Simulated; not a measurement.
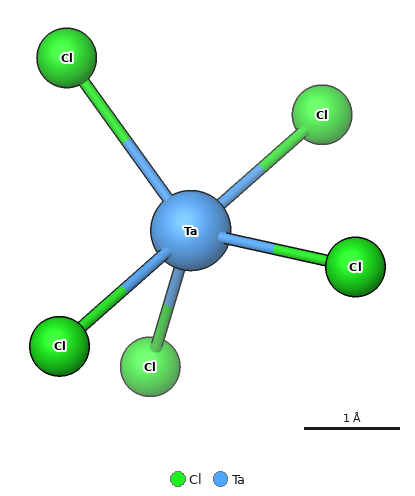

The starting structure (ball-and-stick view, seen at a tilt). Sticks mark near contacts. Bond lengths as drawn: Cl–Ta 2.27 to 2.32 Å.

## Run report: TaCl₅ (charge −1), geometry relaxation

TaCl₅, charge −1, multiplicity 2, computed with B3LYP/def2-SVP, UKS, core potentials def2-SVP.

The geometry comes from this level: PBE0-D4/def2-TZVP. Figures and captions count atoms from 1; the log counts them from 0 in places.

Log:
```
The last accepted step is kept in runs//last_step.txt (removed where the run ends without a failure and the disk answers)
Functional definition: B3LYP
  name "B3LYP"
  parameter a0 = 0.2
  parameter ax = 0.72
  parameter ac = 0.81
  exchange = (1 - a0 - ax)*slater_x + ax*b88_x + a0*exact_x
  correlation = (1 - ac)*vwn_rpa_c + ac*lyp_c
1206 factors; integrals over basis functions are off by at most 2.1e-4 eV
mean field evaluation 1: about -64156.5592 eV, gradient 1.4e1 eV
mean field evaluation 2: about -64151.6245 eV, gradient 3.5e1 eV
mean field evaluation 4: about -64157.6357 eV, gradient 8.7e-1 eV
mean field evaluation 8: about -64157.7149 eV, gradient 1.6e-2 eV
mean field evaluation 16: about -64157.7149 eV, gradient 8.2e-4 eV
mean field evaluation 32: about -64157.7149 eV, gradient 6.6e-6 eV
mean field evaluation 64: about -64157.7150 eV, gradient 3.5e-4 eV
mean field -64157.71499843 eV, -2357.7525385313 hartree, gradient 1.3e-6 eV, S^2 0.752340; 12 other end points of the search recorded, 0 dependent functions left out
the calculation of the forces begins
reference -64157.71531216 eV, -2357.7525500606 hartree; 50, 49 occupied and 72, 73 virtual orbitals, 1206 factors
relax step   1: F+E_penalty+E_count = -64157.71499843 eV  Δ(F+E_penalty+E_count) = +0.000e0 eV  max|allowed force component| = 2.023e0 eV/Å  Δτ_max = 0.0000 Å  (403 SCF iters, accepted)
these checks for a lower state are left out or cut short: starts, cluster_reference, orbital_swaps, neighbouring_geometries, increment
1206 factors; integrals over basis functions are off by at most 2.2e-4 eV
mean field evaluation 96: about -64158.1584 eV, gradient 6.5e-4 eV
mean field -64158.15840455 eV, -2357.7688334055 hartree, gradient 6.2e-6 eV, S^2 0.753373; 1 other end points of the search recorded, 0 dependent functions left out
the calculation of the forces begins
reference -64158.15872131 eV, -2357.7688450463 hartree; 50, 49 occupied and 72, 73 virtual orbitals, 1206 factors
relax step   2: F+E_penalty+E_count = -64158.15840455 eV  Δ(F+E_penalty+E_count) = -4.434e-1 eV  max|allowed force component| = 6.206e-1 eV/Å  Δτ_max = 0.1709 Å  (89 SCF iters, accepted)
these checks for a lower state are left out or cut short: starts, cluster_reference, orbital_swaps, neighbouring_geometries, increment
1206 factors; integrals over basis functions are off by at most 2.0e-4 eV
mean field -64158.22973904 eV, -2357.7714548997 hartree, gradient 2.5e-6 eV, S^2 0.752987; 0 other end points of the search recorded, 0 dependent functions left out
the calculation of the forces begins
reference -64158.23005495 eV, -2357.7714665090 hartree; 50, 49 occupied and 72, 73 virtual orbitals, 1206 factors
relax step   3: F+E_penalty+E_count = -64158.22973904 eV  Δ(F+E_penalty+E_count) = -7.133e-2 eV  max|allowed force component| = 5.122e-2 eV/Å  Δτ_max = 0.0593 Å  (80 SCF iters, accepted)
these checks for a lower state are left out or cut short: starts, cluster_reference, orbital_swaps, neighbouring_geometries, increment
1206 factors; integrals over basis functions are off by at most 2.0e-4 eV
mean field evaluation 128: about -64158.2312 eV, gradient 2.4e-5 eV
mean field -64158.23118378 eV, -2357.7715079929 hartree, gradient 2.8e-6 eV, S^2 0.753003; 0 other end points of the search recorded, 0 dependent functions left out
the calculation of the forces begins
reference -64158.23149949 eV, -2357.7715195951 hartree; 50, 49 occupied and 72, 73 virtual orbitals, 1206 factors
relax step   4: F+E_penalty+E_count = -64158.23118378 eV  Δ(F+E_penalty+E_count) = -1.445e-3 eV  max|allowed force component| = 2.865e-2 eV/Å  Δτ_max = 0.0202 Å  (65 SCF iters, accepted)
these checks for a lower state are left out or cut short: starts, cluster_reference, orbital_swaps, neighbouring_geometries, increment
1206 factors; integrals over basis functions are off by at most 2.0e-4 eV
mean field -64158.23159414 eV, -2357.7715230734 hartree, gradient 4.6e-6 eV, S^2 0.753008; 0 other end points of the search recorded, 0 dependent functions left out
the calculation of the forces begins
reference -64158.23190951 eV, -2357.7715346631 hartree; 50, 49 occupied and 72, 73 virtual orbitals, 1206 factors
relax step   5: F+E_penalty+E_count = -64158.23159414 eV  Δ(F+E_penalty+E_count) = -4.104e-4 eV  max|allowed force component| = 3.506e-2 eV/Å  Δτ_max = 0.0258 Å  (61 SCF iters, accepted)
these checks for a lower state are left out or cut short: starts, cluster_reference, orbital_swaps, neighbouring_geometries, increment
1206 factors; integrals over basis functions are off by at most 2.0e-4 eV
mean field -64158.23163228 eV, -2357.7715244751 hartree, gradient 4.0e-6 eV, S^2 0.753000; 0 other end points of the search recorded, 0 dependent functions left out
the calculation of the forces begins
reference -64158.23194768 eV, -2357.7715360655 hartree; 50, 49 occupied and 72, 73 virtual orbitals, 1206 factors
relax step   6: F+E_penalty+E_count = -64158.23163228 eV  Δ(F+E_penalty+E_count) = -3.814e-5 eV  max|allowed force component| = 6.261e-3 eV/Å  Δτ_max = 0.0063 Å  (60 SCF iters, accepted)
1206 factors; integrals over basis functions are off by at most 2.0e-4 eV
mean field evaluation 160: about -64139.0974 eV, gradient 6.4e1 eV
mean field evaluation 192: about -64158.2316 eV, gradient 5.5e-6 eV
```

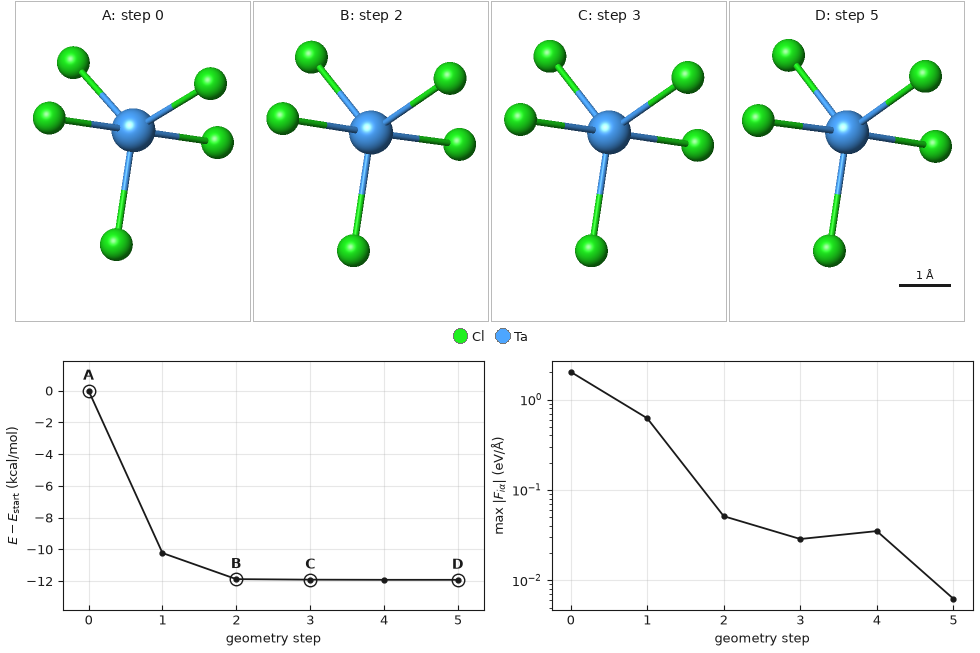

Frames of the relaxation (ball-and-stick view, seen at a tilt) above the curves, on which the letters mark them (the first geometry is step 0 here and step 1 in the log).

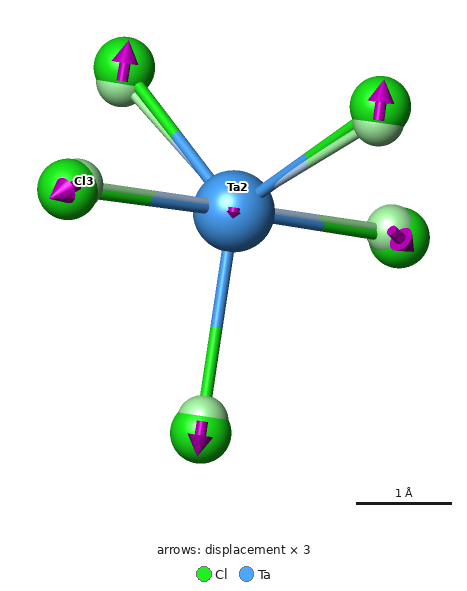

Start (faint) and end (solid) with the displacements as pink arrows, magnified 3 times (ball-and-stick view, seen at a tilt). The two geometries are laid on each other by the best rigid fit. The largest moves after the best rigid fit, 0.15 Å, are those of Cl1 and Cl5. By element the largest moves are Cl 0.15 Å, Ta 0.04 Å. Among the contacts that change: Ta2–Cl3 2.320 → 2.444 Å, Cl1–Ta2 2.274 → 2.370 Å, Ta2–Cl6 2.274 → 2.359 Å. Among the angles that change: Cl1–Ta2–Cl5 120.0° → 112.2°, Cl1–Ta2–Cl6 120.0° → 123.9°. The energy falls by 11.9 kcal/mol in 5 geometry steps. Largest force component: 2 eV/Å at the start, 0.0063 eV/Å at the end. (Atoms are counted from 1 in the order of the input.)

```
mean field -64158.23163228 eV, -2357.7715244751 hartree, gradient 4.0e-6 eV, S^2 0.753000; 7 other end points of the search recorded, 0 dependent functions left out
the calculation of the forces begins
reference -64158.23194768 eV, -2357.7715360655 hartree; 50, 49 occupied and 72, 73 virtual orbitals, 1206 factors
Total energy: -64158.23194768 eV, -2357.7715360655 hartree
Atom 0 at    -0.859574    -1.827615     1.197732 Å, force     0.004111     0.002894    -0.002008 eV/Å
Atom 1 at    -0.023148     0.026200    -0.018780 Å, force    -0.004538     0.005450    -0.004304 eV/Å
Atom 2 at     0.056754    -1.327365    -2.052668 Å, force     0.004396    -0.003658     0.006164 eV/Å
Atom 3 at    -0.130023     1.411088     1.992658 Å, force     0.003986    -0.006261     0.000746 eV/Å
Atom 4 at     2.344242     0.127918     0.021884 Å, force    -0.004691    -0.002529     0.001243 eV/Å
Atom 5 at    -1.388251     1.589764    -1.140815 Å, force    -0.003264     0.004103    -0.001841 eV/Å
Dipole moment:    -0.062666     0.070983    -0.050936 e Å
```

Trajectory as extended XYZ (Å, eV, eV/Å), 6 frames, from step=1 to step=6:
```
6
Properties=species:S:1:pos:R:3:forces:R:3 step=1 energy=-64157.71500
Cl   -0.9459   -1.7323    1.1291   -0.7120  -1.5825   1.0385
Ta    0.0000    0.0000    0.0000   -0.4011   0.4518  -0.3246
Cl    0.0886   -1.2997   -1.9198    0.1227  -1.2514  -1.7485
Cl   -0.0889    1.2998    1.9198   -0.0419   1.1603   1.8139
Cl    2.2621    0.2254   -0.0481    2.0229   0.0860   0.0354
Cl   -1.3159    1.5068   -1.0809   -0.9907   1.1358  -0.8147
6
Properties=species:S:1:pos:R:3:forces:R:3 step=2 energy=-64158.15841
Cl   -0.9398   -1.8363    1.1998    0.2576   0.4762  -0.3105
Ta   -0.0313    0.0353   -0.0253    0.0720  -0.0811   0.0583
Cl    0.0986   -1.3992   -2.0584   -0.0570   0.3770   0.4734
Cl   -0.0919    1.3916    2.0638   -0.0108  -0.3010  -0.5280
Cl    2.3783    0.1892   -0.0181   -0.6206  -0.0601   0.0120
Cl   -1.4139    1.6195   -1.1618    0.3588  -0.4110   0.2949
6
Properties=species:S:1:pos:R:3:forces:R:3 step=3 energy=-64158.22974
Cl   -0.9008   -1.8137    1.1863    0.0100  -0.0244   0.0170
Ta   -0.0259    0.0293   -0.0210    0.0208  -0.0240   0.0172
Cl    0.0793   -1.3510   -2.0299   -0.0072  -0.0187  -0.0512
Cl   -0.1074    1.3823    2.0073   -0.0112   0.0402   0.0358
Cl    2.3409    0.1651   -0.0036    0.0246  -0.0154   0.0116
Cl   -1.3862    1.5879   -1.1392   -0.0369   0.0423  -0.0304
6
Properties=species:S:1:pos:R:3:forces:R:3 step=4 energy=-64158.23118
Cl   -0.8831   -1.8213    1.1923    0.0177   0.0097  -0.0058
Ta   -0.0249    0.0281   -0.0202    0.0252  -0.0287   0.0205
Cl    0.0689   -1.3411   -2.0419   -0.0030   0.0009  -0.0066
Cl   -0.1180    1.3967    2.0019   -0.0034   0.0064   0.0014
Cl    2.3441    0.1487    0.0077   -0.0164  -0.0112   0.0068
Cl   -1.3871    1.5889   -1.1399   -0.0200   0.0229  -0.0164
6
Properties=species:S:1:pos:R:3:forces:R:3 step=5 energy=-64158.23159
Cl   -0.8581   -1.8261    1.1966   -0.0016   0.0136  -0.0092
Ta   -0.0265    0.0300   -0.0216    0.0311  -0.0351   0.0253
Cl    0.0602   -1.3318   -2.0499   -0.0036   0.0077   0.0027
Cl   -0.1269    1.4074    1.9957   -0.0028   0.0000  -0.0082
Cl    2.3420    0.1274    0.0220   -0.0155   0.0054  -0.0042
Cl   -1.3908    1.5931   -1.1428   -0.0076   0.0083  -0.0064
6
Properties=species:S:1:pos:R:3:forces:R:3 step=6 energy=-64158.23163
Cl   -0.8596   -1.8276    1.1977    0.0041   0.0029  -0.0020
Ta   -0.0231    0.0262   -0.0188   -0.0045   0.0054  -0.0043
Cl    0.0568   -1.3274   -2.0527    0.0044  -0.0037   0.0062
Cl   -0.1300    1.4111    1.9927    0.0040  -0.0063   0.0007
Cl    2.3442    0.1279    0.0219   -0.0047  -0.0025   0.0012
Cl   -1.3883    1.5898   -1.1408   -0.0033   0.0041  -0.0018
```

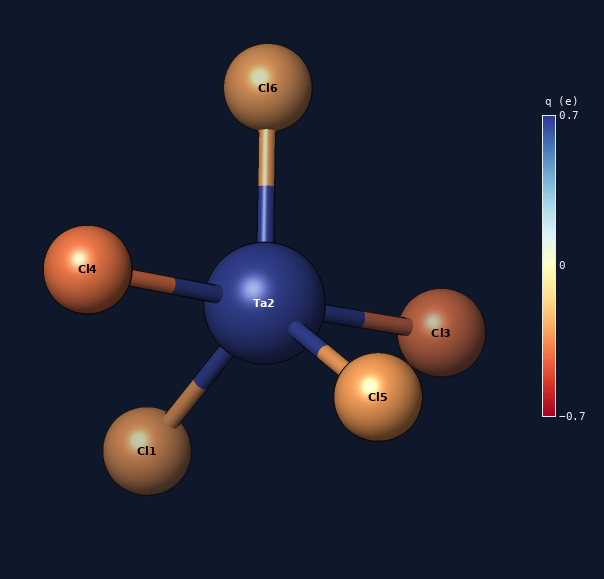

Mulliken charges, as the colour of each atom (ball-and-stick view, seen at a tilt; atoms are numbered from 1 in the order of the input; Mulliken charges depend strongly on the basis). By element: Cl −0.38 to −0.29 and Ta +0.66 e.

This output came from the following input.

The input:
```yaml
crystal:
  periodic: [false, false, false]
  atoms:
    - symbol: Cl
      position_ang: [-0.945870, -1.732280, 1.129070]
    - symbol: Ta
      position_ang: [-0.000010, 0.000020, -0.000000]
    - symbol: Cl
      position_ang: [0.088620, -1.299730, -1.919800]
    - symbol: Cl
      position_ang: [-0.088890, 1.299790, 1.919770]
    - symbol: Cl
      position_ang: [2.262070, 0.225440, -0.048090]
    - symbol: Cl
      position_ang: [-1.315920, 1.506750, -1.080940]
basis:
  gaussian: {orbitals: def2-SVP}
total_charge: -1
magnetization: {spin_polarized: true, initial_magnetization: 1}
hamiltonian: {xc: {name: B3LYP}}
relax: {}
```

Launch command:
```bash
dft run input.yaml --threads 8 --pin off --max-ram 17400MiB --events-out events.jsonl --progress --plain --runs-dir runs
```

Results in brief:

```tsv
quantity	value
outcome	converged
total energy	−2357.771536 hartree
basis functions	122
largest force	0.008 eV/Å
⟨S²⟩	0.753
SCF solution under orbital rotations	stable
hardware	8 threads of Arm Neoverse V1, 24 GiB of memory available, shared host
wall time	61 s (CPU time 7.7 min)
peak memory	0.69 GiB
```
